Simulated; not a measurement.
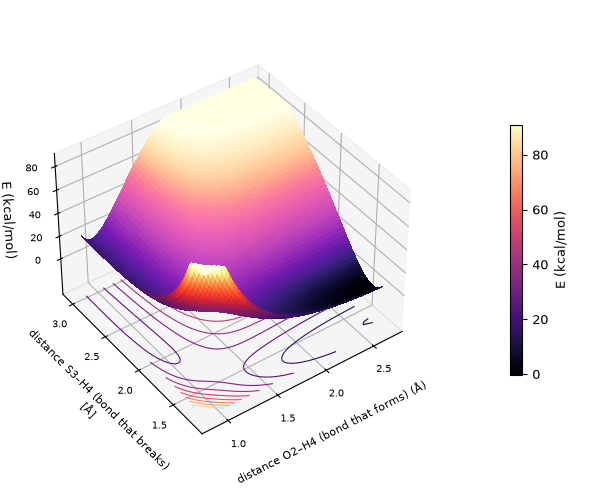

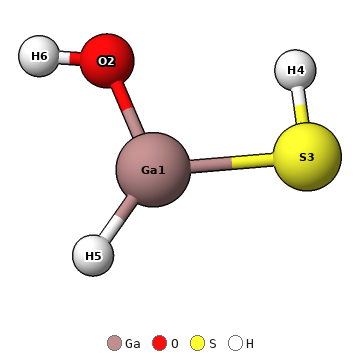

Energy landscape of the reacting system GaH3OS. 
- The first coordinate is: distance O2–H4 (bond that forms); the second: distance S3–H4 (bond that breaks).
- Relaxed at each point: all other coordinates.
- Grid: 11 × 11 points.
- Points are written as (first, second).
- Energies are in kcal/mol, from the lowest grid point.
- The reference is spin-restricted, so regions where a bond is pulled apart into radicals lie too high.
- Computed with RKS PBE0-D4/def2-SVP.

In the figure: a relief with its contours projected below, any walls above the top of the colour scale cut off. Between grid points the surface is interpolated. The second picture is the structure at the lowest point.

### Where are the wells?

The lowest grid point is at (2.673 Å, 1.325 Å). It lies at the edge of the scanned range, so the true minimum may lie outside. Some other grid points that lie below all their computed neighbours, which need not make them true minima: (0.974 Å, 2.586 Å) (15 kcal/mol higher). The highest grid point, (0.873 Å, 1.224 Å), lies 153 kcal/mol above the lowest. On the interpolated surface the lowest path from the side where the first distance is long, about (2.67 Å, 1.35 Å), to the well on the other side, (0.974 Å, 2.586 Å), has its top at about (1.26 Å, 1.68 Å), about 25 kcal/mol above the start and 9.4 kcal/mol above the end.

Grid values (kcal/mol):

```csv
"second ↓, first →",0.873,0.974,1.114,1.273,1.446,1.630,1.824,2.026,2.235,2.451,2.673
3.024,23,16,24,43,65,84,97,105,110,112,113
2.802,23,15,23,41,62,79,91,98,101,103,104
2.586,23,15,22,39,57,72,82,88,91,92,92
2.377,24,15,21,35,51,64,72,76,78,79,79
2.175,27,17,20,32,44,54,60,62,63,64,64
1.981,31,20,20,28,37,43,46,47,47,47,47
1.797,40,26,22,25,29,32,32,31,31,30,30
1.624,55,37,27,24,23,21,19,17,16,15,14
1.465,79,55,38,28,20,15,10,7,5,4,3
1.325,115,84,57,38,25,16,10,6,3,1,0
1.224,153,115,79,54,37,26,18,13,10,7,6
```

The input of one point:

```yaml
crystal:
  periodic: [false, false, false]
  atoms:
    - { symbol: Ga, position_ang: [-0.601445, 0.288078, -0.16173] }
    - { symbol: O, position_ang: [1.026803, 0.625417, 0.492282] }
    - { symbol: S, position_ang: [-0.628746, -1.853081, -0.586365] }
    - { symbol: H, position_ang: [0.619848, -1.936926, -0.150925] }
    - { symbol: H, position_ang: [-1.704013, 1.364099, -0.352004] }
    - { symbol: H, position_ang: [1.287552, 1.512414, 0.758839] }
basis:
  gaussian: { orbitals: def2-SVP }
hamiltonian:
  xc: pbe0
  dispersion: d4
output:
  forces: true
relax:
  f_tol: 0.02
  max_steps: 50
  escape_saddle: false
  constraints: [{ distance: [1, 3] }, { distance: [2, 3] }]
scf:
  lower_state_search: "off"
```

The whole map (121 points run) took 24 min on 1 thread of Arm Neoverse V2, with other jobs on the host.
